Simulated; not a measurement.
# TaW: what a guessed cell relaxes into

The task: take a trial cell of TaW to zero force and stress.

Program: an electronic-structure code. Level of theory: DFT PBE, scalar-relativistic, plane waves, PAW. These are calculated values, not measurements.

## 1. The starting structure

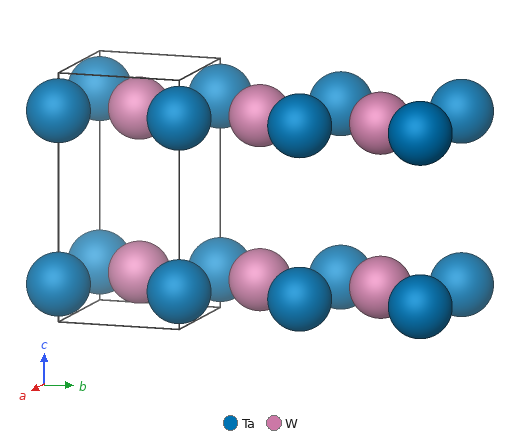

The starting structure, seen slightly off an axis (tantalum blue, tungsten pink). 1×3×1 cells are drawn. Atoms on the faces are drawn again on the opposite ones.

Structure file:

```cif
data_structure
_symmetry_space_group_name_H-M 'P4/mmm'
_symmetry_Int_Tables_number 123
_cell_length_a 3.3767
_cell_length_b 3.3767
_cell_length_c 6.7119
_cell_angle_alpha 90.000
_cell_angle_beta 90.000
_cell_angle_gamma 90.000
_cell_volume 76.53
loop_
_atom_site_label
_atom_site_type_symbol
_atom_site_symmetry_multiplicity
_atom_site_Wyckoff_symbol
_atom_site_fract_x
_atom_site_fract_y
_atom_site_fract_z
_atom_site_occupancy
Ta1 Ta 2 g 0.00000 0.00000 0.15187 1
W1 W 2 h 0.50000 0.50000 0.17066 1
```

The cell is invented: random cell by space group and Wyckoff sites (P4/mmm, No. 123). Its size is a rough estimate.

## 2. Probe: one point on a coarse mesh

input.yaml

```yaml
crystal:
  lattice:
    - [3.3766906, 0.0, 0.0]
    - [0.0, 3.3766906, 0.0]
    - [0.0, 0.0, 6.71194291]
  atoms:
    - { symbol: Ta, position: [0.0, 0.0, 0.15187034] }
    - { symbol: Ta, position: [0.0, 0.0, 0.84812966] }
    - { symbol: W, position: [0.5, 0.5, 0.17066404] }
    - { symbol: W, position: [0.5, 0.5, 0.82933596] }
basis:
  ecutwfc: 420
kpoints:
  mp_grid: { grid: [6, 6, 4] }
hamiltonian:
  xc: pbe
scf:
  occupations: { method: gaussian, width: 0.1 }
  lower_state_search: "off"
output:
  forces: true
  stress: true
  eigenvalues: true
```

On the command line:

```
dft run input.yaml --threads 1 --pin off --max-ram 2560MiB --backend cpu --events-out ev --progress --plain --runs-dir out
```

The program printed, cut to the lines that bear on the results:

```text
[...]
SCF converged after 8 iterations
Free energy (F): -40618.163973 eV
[...]
E sigma→0 (E₀):  -40618.154603 eV
Entropy (-TS):   -0.018739 eV (-4.685 meV/atom)
Fermi energy:    17.469197 eV
[...]
--- Forces (eV/Å), atoms counted from 1 ---
  atom   1  Ta     0.00000000     0.00000000    15.01459521
  atom   2  Ta     0.00000000     0.00000000   -15.01459521
  atom   3  W      0.00000000     0.00000000     6.37884524
  atom   4  W      0.00000000     0.00000000    -6.37884524
[...]
--- Stress (GPa, compression-positive) ---
       88.859681       0.000000       0.000000
        0.000000      88.859681       0.000000
        0.000000       0.000000      89.774750
  P = ⅓ Tr σ = 89.1647 GPa (891.647 kbar)
--- Band table (eV; the first three rows and the last of 30) ---
[...]
```

It took 8.8 s on 1 thread of Intel Xeon at 2.50GHz (Skylake/Cascade Lake), shared host; peak memory 0.39 GiB.

The probe gives pressure 89.2 GPa, largest force 15.01 eV/Å, gap on this mesh none (metal). A cheap, loose relaxation comes first.

## 3. Coarse relaxation

Changes to input.yaml since step 2:

```diff
@@ -23 +23,6 @@
   eigenvalues: true
+relax:
+  adjacent_minimum: "off"
+  f_tol: 0.04
+  max_steps: 70
+  cell: { stress_tol: 0.4 }
```

On the command line:

```
dft run input.yaml --threads 1 --pin off --max-ram 2560MiB --backend cpu --events-out ev --progress --plain --runs-dir out
```

The program printed:

```text
Warning: RAYON_NUM_THREADS=1 ignored (pool sized by the plan → 1); use --threads N
Engine: dft, x86_64-unknown-linux-gnu
Pseudopotentials: kind: paw
Pseudopotential: Ta, paw, valence charge 13, recommended cutoff 420 eV (normal), Ta.paw
Pseudopotential: W, paw, valence charge 14, recommended cutoff 420 eV (normal), W.paw
Functional definition: PBE
  parameter kappa = 0.804
  parameter beta = 0.06672455060314922
  exchange = pbe_x(kappa = kappa, mu = beta*pi^2/3)
  correlation = pbe_c(beta = beta)
Crystal: 4 atoms, lattice volume = 76.530 Å³
Basis set: ecut = 420 eV, 1495 PW (Γ), exchange–correlation on 48×48×90 points (8 copies of the dense FFT grid, shifted against one another)
Bands: 33, of which v1, the nominal top of the filled ones, is band 27 counted from 1 (26 counted from 0)
Symmetry: 16 space group operations
Space group: P4/mmm (ITA 123), of the structure as read, at distance tolerance 4.2e-5 Å
k-points: 30 of 144
Non-local potential: Ta, projectors of the file, l = 0: 3, l = 1: 2, l = 2: 2, l = 3: 1
Non-local potential: W, projectors of the file, l = 0: 3, l = 1: 2, l = 2: 2, l = 3: 1
PAW form: soft (Blöchl's): semilocal exchange-correlation on the pseudo side does not see the compensation charge
PAW one-centre angular grid: Ta, 590 points (default); XC on 64 Gauss nodes
PAW one-centre angular grid: W, 590 points (default); XC on 64 Gauss nodes
Initial density: superposition of atomic densities (neutral atoms: chi_scale 0, normalization atom), corrected by the library's trained network
Initial wavefunctions: pseudopotential atomic-orbital guess
Functional: x = pbe(κ = 0.804, μ = 0.2195149727645171), c = pbe(β = 0.06672455060314922)
SCF iter   1: F=—  HF=-40618.216762 eV  |F-HF|=—  |Δ(HF+E_count)|=         —  Δρ=2.01e-2  dr2=3.42e-1  ethr=1.77e-3  ⟨swp⟩=6.9  Hψ=4445  notcnv=0
preconditioner: auto → LDOS  [metal: Δε(μ)=0.006 eV  Ē_g=5.112 eV  σ=0.100 eV  W_gap=0.03  n_scr=16 (ndim 8)  ℏωp=19.9 eV  f_vac=0.114  D(μ)=4.10/eV (n_scr^D=38)  β→1.0]
SCF iter   2: F=—  HF=-40618.168758 eV  |F-HF|=—  |Δ(HF+E_count)|=   4.80e-2  Δρ=6.53e-3  dr2=4.73e-2  ethr=6.33e-4  ⟨swp⟩=2.2  Hψ=1706  notcnv=0  defer=25
SCF iter   3: F=—  HF=-40618.169759 eV  |F-HF|=—  |Δ(HF+E_count)|=   1.00e-3  Δρ=3.63e-3  dr2=2.88e-2  ethr=8.76e-5  ⟨swp⟩=2.3  Hψ=1870  notcnv=0  defer=25
SCF iter   4: F=—  HF=-40618.163977 eV  |F-HF|=—  |Δ(HF+E_count)|=   5.78e-3  Δρ=9.87e-4  dr2=6.49e-4  ethr=5.34e-5  ⟨swp⟩=2.0  Hψ=1465  notcnv=0  defer=25
SCF iter   5: F=—  HF=-40618.163995 eV  |F-HF|=—  |Δ(HF+E_count)|=   1.72e-5  Δρ=2.84e-4  dr2=5.22e-5  ethr=1.20e-6  ⟨swp⟩=2.4  Hψ=1644  notcnv=0  defer=26
SCF iter   6: F=—  HF=-40618.163971 eV  |F-HF|=—  |Δ(HF+E_count)|=   2.33e-5  Δρ=7.20e-5  dr2=1.99e-6  ethr=9.66e-8  ⟨swp⟩=2.2  Hψ=1574  notcnv=0  defer=26
SCF iter   7: F=—  HF=-40618.163973 eV  |F-HF|=—  |Δ(HF+E_count)|=   1.26e-6  Δρ=1.46e-5  dr2=1.37e-7  ethr=3.68e-9  ⟨swp⟩=2.7  Hψ=1905  notcnv=0  defer=26
SCF iter   8: F=-40618.163973 eV  HF=-40618.163973 eV  |F-HF|=9.09e-10  |Δ(HF+E_count)|=   1.67e-8  Δρ=3.54e-6  dr2=6.71e-9  ethr=1.85e-10  ⟨swp⟩=10.2  Hψ=4615  notcnv=0
SCF 1 converged in 8 iterations: F = -40618.163973 eV  dr2 = 6.71e-9
relax step   1: F+E_penalty+E_count = -40618.16397253 eV  Δ(F+E_penalty+E_count) = +0.000e0 eV  max|allowed force component| = 1.501e1 eV/Å  Δτ_max = 0.0000 Å  P = +89.165 GPa  Ω = 76.530 Å³  (8 SCF iters, dr2 threshold 1.00e-7 eV, accepted)
Crystal: 4 atoms, lattice volume = 86.356 Å³
Basis set: ecut = 420 eV, 1683 PW (Γ), exchange–correlation on 48×48×90 points (8 copies of the dense FFT grid, shifted against one another)
Initial density: handed on by an earlier stage of this run
Initial wavefunctions: those handed on with the density
SCF iter   1: F=—  HF=-40626.569310 eV  |F-HF|=—  |Δ(HF+E_count)|=         —  Δρ=5.25e-2  dr2=8.64e0  ethr=3.10e-3  ⟨swp⟩=9.0  Hψ=4569  notcnv=0
preconditioner: auto → LDOS  [metal: Δε(μ)=0.057 eV  Ē_g=4.308 eV  σ=0.100 eV  W_gap=0.31  n_scr=20 (ndim 8)  ℏωp=18.7 eV  f_vac=0.057  D(μ)=3.88/eV (n_scr^D=38)  β→1.0]
SCF iter   2: F=—  HF=-40625.927759 eV  |F-HF|=—  |Δ(HF+E_count)|=   6.42e-1  Δρ=3.68e-2  dr2=4.16e0  ethr=3.10e-3  ⟨swp⟩=4.5  Hψ=2593  notcnv=0  defer=28
SCF iter   3: F=—  HF=-40625.293293 eV  |F-HF|=—  |Δ(HF+E_count)|=   6.34e-1  Δρ=7.64e-3  dr2=1.10e-1  ethr=3.10e-3  ⟨swp⟩=3.2  Hψ=2046  notcnv=0  defer=36
SCF iter   4: F=—  HF=-40625.283201 eV  |F-HF|=—  |Δ(HF+E_count)|=   1.01e-2  Δρ=2.21e-3  dr2=5.20e-3  ethr=2.04e-4  ⟨swp⟩=2.1  Hψ=1364  notcnv=0  defer=34
SCF iter   5: F=—  HF=-40625.283527 eV  |F-HF|=—  |Δ(HF+E_count)|=   3.25e-4  Δρ=6.91e-4  dr2=1.76e-4  ethr=9.62e-6  ⟨swp⟩=2.0  Hψ=1268  notcnv=0  defer=34
SCF iter   6: F=—  HF=-40625.283622 eV  |F-HF|=—  |Δ(HF+E_count)|=   9.57e-5  Δρ=2.00e-4  dr2=1.89e-5  ethr=3.27e-7  ⟨swp⟩=2.0  Hψ=1490  notcnv=0  defer=34
SCF iter   7: F=—  HF=-40625.283630 eV  |F-HF|=—  |Δ(HF+E_count)|=   7.82e-6  Δρ=5.40e-5  dr2=1.26e-6  ethr=3.51e-8  ⟨swp⟩=2.0  Hψ=1490  notcnv=0  defer=34
SCF iter   8: F=-40625.283631 eV  HF=-40625.283631 eV  |F-HF|=4.10e-9  |Δ(HF+E_count)|=   6.72e-7  Δρ=1.70e-5  dr2=1.48e-7  ethr=7.41e-10  ⟨swp⟩=11.8  Hψ=4875  notcnv=0
the search or the solves at the SCF's close seem to have found levels that the self-consistency loop had missed (the run counts 2). By its estimate they hold under 1e-12 electrons; where the run keeps them, the occupations were computed again with them
SCF 2 converged in 8 iterations: F = -40625.283631 eV  dr2 = 1.48e-7
relax step   2: F+E_penalty+E_count = -40625.28363076 eV  Δ(F+E_penalty+E_count) = -7.120e0 eV  max|allowed force component| = 3.428e0 eV/Å  Δτ_max = 0.1906 Å  P = +25.278 GPa  Ω = 86.356 Å³  energy of the carried Pulay correction = -4.715e-3 eV  (8 SCF iters, dr2 threshold 4.00e-7 eV, accepted)
Crystal: 4 atoms, lattice volume = 87.055 Å³
Basis set: ecut = 420 eV, 1701 PW (Γ), exchange–correlation on 48×48×90 points (8 copies of the dense FFT grid, shifted against one another)
iter 1 solved again at ethr=8.06e-4 eV; its pass at ethr=3.10e-3 eV (dr2=4.35e-1 eV) is discarded
SCF iter   1: F=—  HF=-40626.723415 eV  |F-HF|=—  |Δ(HF+E_count)|=         —  Δρ=1.58e-2  dr2=4.37e-1  ethr=8.06e-4  ⟨swp⟩=1.0  Hψ=5931  notcnv=0
preconditioner: auto → Kerker (q_TF=auto, 2.520 Å⁻¹)  [metal: Δε(μ)=0.085 eV  Ē_g=4.104 eV  σ=0.100 eV  W_gap=0.40  n_scr=20 (ndim 8)  ℏωp=18.7 eV  f_vac=0.000  D(μ)=3.13/eV (n_scr^D=20)]
SCF iter   2: F=—  HF=-40626.676556 eV  |F-HF|=—  |Δ(HF+E_count)|=   4.69e-2  Δρ=8.85e-3  dr2=1.56e-1  ethr=8.06e-4  ⟨swp⟩=1.1  Hψ=993  notcnv=0
SCF iter   3: F=—  HF=-40626.648699 eV  |F-HF|=—  |Δ(HF+E_count)|=   2.79e-2  Δρ=1.21e-3  dr2=6.26e-3  ethr=2.89e-4  ⟨swp⟩=2.1  Hψ=1431  notcnv=0
SCF iter   4: F=—  HF=-40626.647580 eV  |F-HF|=—  |Δ(HF+E_count)|=   1.12e-3  Δρ=5.22e-4  dr2=6.41e-4  ethr=1.16e-5  ⟨swp⟩=2.0  Hψ=1272  notcnv=0
SCF iter   5: F=—  HF=-40626.647498 eV  |F-HF|=—  |Δ(HF+E_count)|=   8.13e-5  Δρ=1.26e-4  dr2=1.69e-5  ethr=1.19e-6  ⟨swp⟩=2.0  Hψ=1246  notcnv=0
SCF iter   6: F=—  HF=-40626.647472 eV  |F-HF|=—  |Δ(HF+E_count)|=   2.64e-5  Δρ=2.45e-5  dr2=4.42e-7  ethr=3.12e-8  ⟨swp⟩=2.0  Hψ=1283  notcnv=0
SCF iter   7: F=-40626.647472 eV  HF=-40626.647472 eV  |F-HF|=1.69e-9  |Δ(HF+E_count)|=   3.94e-7  Δρ=4.51e-6  dr2=1.82e-8  ethr=7.41e-10  ⟨swp⟩=7.2  Hψ=3944  notcnv=0
SCF 3 converged in 7 iterations: F = -40626.647472 eV  dr2 = 1.82e-8
relax step   3: F+E_penalty+E_count = -40626.64747236 eV  Δ(F+E_penalty+E_count) = -1.364e0 eV  max|allowed force component| = 1.843e0 eV/Å  Δτ_max = 0.1188 Å  P = +10.862 GPa  Ω = 87.055 Å³  energy of the carried Pulay correction = -5.028e-3 eV  (7 SCF iters, dr2 threshold 4.00e-7 eV, accepted)
[... from here on, the SCF cycles and remarks between the steps are left out ...]
relax step   4: F+E_penalty+E_count = -40627.45935593 eV  Δ(F+E_penalty+E_count) = -8.119e-1 eV  max|allowed force component| = 1.427e0 eV/Å  Δτ_max = 0.1026 Å  P = +2.611 GPa  Ω = 86.385 Å³  energy of the carried Pulay correction = -4.728e-3 eV  (6 SCF iters, dr2 threshold 4.00e-7 eV, accepted)
relax step   5: F+E_penalty+E_count = -40628.10853178 eV  Δ(F+E_penalty+E_count) = -6.492e-1 eV  max|allowed force component| = 1.589e0 eV/Å  Δτ_max = 0.0948 Å  P = -0.278 GPa  Ω = 83.702 Å³  energy of the carried Pulay correction = -3.498e-3 eV  (6 SCF iters, dr2 threshold 4.00e-7 eV, accepted)
relax step   6: F+E_penalty+E_count = -40628.73205834 eV  Δ(F+E_penalty+E_count) = -6.235e-1 eV  max|allowed force component| = 2.615e0 eV/Å  Δτ_max = 0.0940 Å  P = +0.491 GPa  Ω = 80.073 Å³  energy of the carried Pulay correction = -1.768e-3 eV  (6 SCF iters, dr2 threshold 4.00e-7 eV, accepted)
relax step   7: F+E_penalty+E_count = -40629.29137431 eV  Δ(F+E_penalty+E_count) = -5.593e-1 eV  max|allowed force component| = 3.156e-1 eV/Å  Δτ_max = 0.2000 Å  P = +3.695 GPa  Ω = 76.037 Å³  energy of the carried Pulay correction = +2.523e-4 eV  (6 SCF iters, dr2 threshold 4.00e-7 eV, accepted)
relax step   8: F+E_penalty+E_count = -40629.31758461 eV  Δ(F+E_penalty+E_count) = -2.621e-2 eV  max|allowed force component| = 3.932e-2 eV/Å  Δτ_max = 0.0136 Å  P = -1.619 GPa  Ω = 78.340 Å³  energy of the carried Pulay correction = -9.134e-4 eV  (6 SCF iters, dr2 threshold 4.00e-7 eV, accepted)
relax step   9: F+E_penalty+E_count = -40629.32544512 eV  Δ(F+E_penalty+E_count) = -7.861e-3 eV  max|allowed force component| = 2.891e-3 eV/Å  Δτ_max = 0.0014 Å  P = +0.222 GPa  Ω = 77.553 Å³  energy of the carried Pulay correction = -5.191e-4 eV  (6 SCF iters, dr2 threshold 4.00e-7 eV, accepted)
relax step  10: F+E_penalty+E_count = -40629.32556912 eV  Δ(F+E_penalty+E_count) = -1.240e-4 eV  max|allowed force component| = 5.075e-4 eV/Å  Δτ_max = 0.0001 Å  P = -0.019 GPa  Ω = 77.667 Å³  energy of the carried Pulay correction = -5.761e-4 eV  (6 SCF iters, dr2 threshold 4.00e-7 eV, accepted)
Basis set: ecut = 420 eV, 1491 PW (Γ), exchange–correlation on 54×54×80 points (8 copies of the dense FFT grid, shifted against one another)
Initial wavefunctions: pseudopotential atomic-orbital guess (no wavefunctions were taken with the density)
iter 1 solved again at ethr=3.85e-8 eV; its pass at ethr=3.10e-3 eV (dr2=2.08e-5 eV) is discarded
SCF iter   1: F=—  HF=-40629.332109 eV  |F-HF|=—  |Δ(HF+E_count)|=         —  Δρ=5.71e-4  dr2=1.80e-5  ethr=3.85e-8  ⟨swp⟩=3.1  Hψ=6412  notcnv=0
preconditioner: auto → Kerker (q_TF=auto, 2.568 Å⁻¹)  [metal: Δε(μ)=0.038 eV  Ē_g=4.241 eV  σ=0.100 eV  W_gap=0.21  n_scr=20 (ndim 8)  ℏωp=19.8 eV  f_vac=0.000  D(μ)=4.42/eV (n_scr^D=36)]
SCF iter   2: F=—  HF=-40629.332347 eV  |F-HF|=—  |Δ(HF+E_count)|=   2.37e-4  Δρ=2.96e-4  dr2=4.99e-6  ethr=3.34e-8  ⟨swp⟩=1.0  Hψ=990  notcnv=0
SCF iter   3: F=—  HF=-40629.332416 eV  |F-HF|=—  |Δ(HF+E_count)|=   6.93e-5  Δρ=7.57e-6  dr2=1.36e-8  ethr=9.25e-9  ⟨swp⟩=2.1  Hψ=1638  notcnv=0
iter 4 did not close the SCF: its close was put off for the readings that it lacked (scf_convergence_deferred on its scf_iter line)
SCF iter   4: F=-40629.332416 eV  HF=-40629.332416 eV  |F-HF|=2.84e-10  |Δ(HF+E_count)|=   1.73e-8  Δρ=1.07e-6  dr2=7.27e-10  ethr=2.53e-11  ⟨swp⟩=2.2  Hψ=1551  notcnv=0
iter 5 did not close the SCF: its close was put off for the readings that it lacked (scf_convergence_deferred on its scf_iter line)
SCF iter   5: F=-40629.332416 eV  HF=-40629.332416 eV  |F-HF|=7.28e-12  |Δ(HF+E_count)|=  2.18e-11  Δρ=1.71e-7  dr2=1.60e-11  ethr=1.35e-12  ⟨swp⟩=2.0  Hψ=1237  notcnv=0
SCF iter   6: F=-40629.332416 eV  HF=-40629.332416 eV  |F-HF|=7.28e-12  |Δ(HF+E_count)|=    0.00e0  Δρ=3.70e-8  dr2=1.06e-12  ethr=1.00e-12  ⟨swp⟩=2.0  Hψ=2373  notcnv=0
SCF 11 converged in 6 iterations: F = -40629.332416 eV  dr2 = 1.06e-12
relax step  11: F+E_penalty+E_count = -40629.33241613 eV  Δ(F+E_penalty+E_count) = -6.847e-3 eV  max|allowed force component| = 5.082e-4 eV/Å  Δτ_max = 0.0000 Å  P = +0.015 GPa  Ω = 77.667 Å³  stress off target by 9.58e-2 GPa  SCF on the basis re-selected at this cell (its energy is not comparable with the rows above)  (6 SCF iters)
basis re-selected at this cell: Δ(F+E_penalty+E_count) = -6.847e-3 eV, ΔP = +0.033 GPa vs the last step (what re-selecting the basis moved, of the pressure what is left beyond the Pulay correction that the steps carried, after the strain that the cell walked since its last selection, with what the two solves' SCF thresholds leave and, on support functions, any second-order correction that the steps lacked; it is no measure of the basis error at this ecutwfc). The dense FFT grid was sized anew with the basis: this SCF ran on 27×27×40 points, the steps before it on 24×24×45, so part of this shift can come from that change (see relax.cell in the input reference). This SCF's stress stands 9.58e-2 GPa from its target on what of the cell is left free (relax.cell.stress_tol is 4.00e-1 GPa) and its largest allowed force component is 5.08e-4 eV/Å (relax.f_tol is 4.00e-2 eV/Å): within both
SCF converged after 6 iterations
Free energy (F): -40629.332416 eV
Harris-Foulkes:  -40629.332416 eV  (|F-HF|=7.28e-12)
Internal energy: -40629.310330 eV  (E = F + TS)
E sigma→0 (E₀):  -40629.321373 eV
Entropy (-TS):   -0.022086 eV (-5.522 meV/atom)
Fermi energy:    17.471188 eV
--- Per-component energies (eV) ---
  E_band       = -540.755169
  E_kinetic    = 1624.537715
  E_local      = -2876.969047  (includes V_loc(G=0)·N_el)
  E_nonlocal   = 38.095685
  E_hartree    = 1014.532143
  E_xc         = -965.699475
  E_vxc        = -879.132557  (∫ρ·V_xc dr)
  E_paw        = -33919.183867  (= ΣΔE_a)
  E_vpaw       = -476.351483  (= ΣTr[D̂ρ^β])
  E_aug_tail   = 0.000205  (compensation charges beyond the density's cutoff)
  E_ewald      = -5544.623688
  E_smearing   = -0.022086  (= −TS)
  E_closure    = -0.000000  (closes the sum)
  Σ components = -40629.332416   (vs F -40629.332416, Δ=0.00e0)
--- Forces (eV/Å), atoms counted from 1 ---
  atom   1  Ta     0.00000000     0.00000000     0.00050817
  atom   2  Ta     0.00000000     0.00000000    -0.00050817
  atom   3  W      0.00000000     0.00000000     0.00000956
  atom   4  W      0.00000000     0.00000000    -0.00000956
  max |Σ_I F_I| component: 0.00e0 eV/Å
--- Stress (GPa, compression-positive) ---
        0.069757       0.000000       0.000000
        0.000000       0.069757       0.000000
        0.000000       0.000000      -0.095822
  P = ⅓ Tr σ = 0.0146 GPa (0.146 kbar)
--- Band table (eV; the first three rows and the last of 30) ---
  k-point 0: bands = ["-56.1063", "-56.0344", "-50.1837", "-50.0799", "-20.8409", "-20.4743", "-20.4743", "-20.3584", "-20.3584", "-19.8376", "-17.4172", "-16.6523", "-16.6523", "-16.5076", "-16.5076", "-16.1038", "9.5902", "12.7589", "13.0610", "13.9926", "14.0239", "14.3742", "14.3943", "14.3943", "14.9615", "15.3817", "17.0651", "19.1999", "19.1999", "19.7460", "19.7460", "22.4311", "22.4311"]
  k-point 1: bands = ["-56.0958", "-56.0450", "-50.1686", "-50.0952", "-20.7014", "-20.4575", "-20.4575", "-20.3755", "-20.3755", "-19.9925", "-17.2382", "-16.6315", "-16.6315", "-16.5292", "-16.5292", "-16.3110", "10.0590", "12.4344", "12.9509", "14.0781", "14.1477", "14.4826", "14.8085", "14.8561", "14.8561", "16.3129", "16.8876", "18.1613", "18.1613", "19.6048", "19.6048", "22.1441", "22.1441"]
  k-point 2: bands = ["-56.0705", "-56.0705", "-50.1320", "-50.1320", "-20.4167", "-20.4167", "-20.4167", "-20.4167", "-20.3546", "-20.3546", "-16.7886", "-16.7885", "-16.5807", "-16.5807", "-16.5807", "-16.5807", "11.1897", "11.1897", "13.4650", "13.4651", "14.4636", "14.4637", "15.7671", "15.7671", "16.1829", "16.1829", "16.1830", "16.1830", "18.9211", "18.9212", "20.7194", "20.7194", "20.7196"]
  k-point 29: bands = ["-56.0684", "-56.0684", "-50.1319", "-50.1319", "-20.4791", "-20.4791", "-20.4791", "-20.4791", "-20.3454", "-20.3454", "-16.7872", "-16.7871", "-16.5730", "-16.5730", "-16.5729", "-16.5729", "14.3332", "14.3332", "14.3333", "14.3333", "14.4552", "14.4552", "14.4750", "14.4751", "17.0639", "17.0639", "17.7450", "17.7451", "18.9623", "18.9623", "20.1361", "20.1362", "20.9689"]
--- Relaxed structure (10 steps of the walk, 10 accepted, 1 SCFs on fresh bases) ---
  F+E_penalty+E_count = -40629.33241613 eV   max|allowed force component| = 5.082e-4 eV/Å   (the final SCF, on the basis selected at the relaxed cell)
  cell:  # Å, volume = 77.6666 Å³
    - [3.7960285641970217, 1.0339318887416028e-33, 0.0]
    - [1.0339318887416028e-33, 3.7960285641970217, 0.0]
    - [0.0, 0.0, 5.389833650283505]
  atoms:
    - { symbol: Ta, position: [2.8963604183461264e-36, 2.088721455538072e-37, 0.24999739727110248] }
    - { symbol: Ta, position: [-2.4229168884241636e-35, 1.9355485487986134e-36, 0.7500026027288974] }
    - { symbol: W, position: [0.5, 0.5, 0.24999974887020435] }
    - { symbol: W, position: [0.5, 0.5, 0.7500002511297954] }
```

Run time: 1.7 min. Hardware: 1 thread of Intel Xeon at 2.50GHz (Skylake/Cascade Lake), shared host; peak memory 0.41 GiB.

Step by step:

| step | energy from step 1 (eV/cell) | largest force component (eV/Å) | pressure (GPa) | volume (Å³) |
| --- | --- | --- | --- | --- |
| 1 | 0.0000 | 15.0146 | 89.16 | 76.53 |
| 2 | -7.1197 | 3.4279 | 25.28 | 86.36 |
| 3 | -8.4835 | 1.8433 | 10.86 | 87.05 |
| 4 | -9.2954 | 1.4267 | 2.61 | 86.39 |
| 5 | -9.9446 | 1.5894 | -0.28 | 83.70 |
| 6 | -10.5681 | 2.6151 | 0.49 | 80.07 |
| 7 | -11.1274 | 0.3156 | 3.70 | 76.04 |
| 8 | -11.1536 | 0.0393 | -1.62 | 78.34 |
| 9 | -11.1615 | 0.0029 | 0.22 | 77.55 |
| 10 | -11.1616 | 0.0005 | -0.02 | 77.67 |
| 11 | -11.1684 | 0.0005 | 0.01 | 77.67 |

Step 1 is the start. Step 11 repeats the geometry before it on a plane-wave basis chosen anew for that cell, so its energy need not be comparable with the rows above.

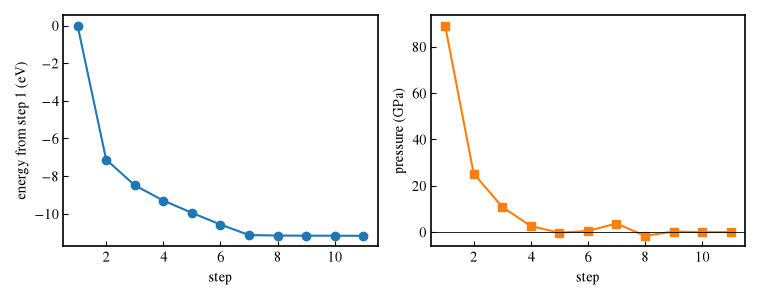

Energy and pressure along the relaxation.

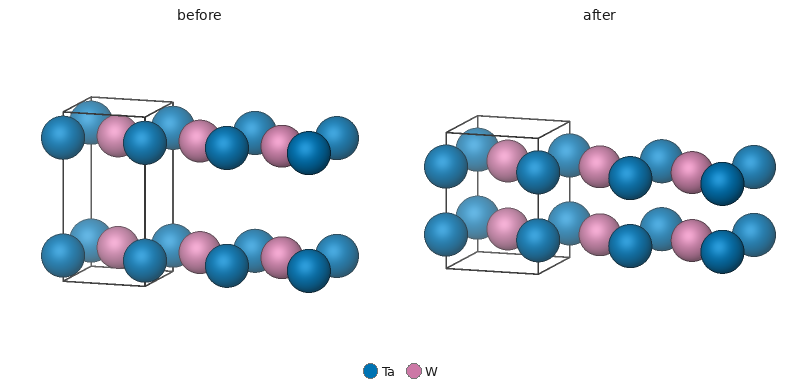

Before and after, at one scale.

|  | before | after | change |
| --- | --- | --- | --- |
| a (Å) | 3.377 | 3.796 | +12.4 % |
| b (Å) | 3.377 | 3.796 | +12.4 % |
| c (Å) | 6.712 | 5.390 | -19.7 % |
| volume (Å³/atom) | 19.13 | 19.42 | +1.5 % |
| shortest distance (Å) | 2.039 | 2.684 | +31.7 % |
| space group (0.01 Å) | P4/mmm | P4/mmm | same |

Forces and stress were held to the start's 16 operations: a distortion of lower symmetry was not tested.

(Continued in part 2 of 2.)
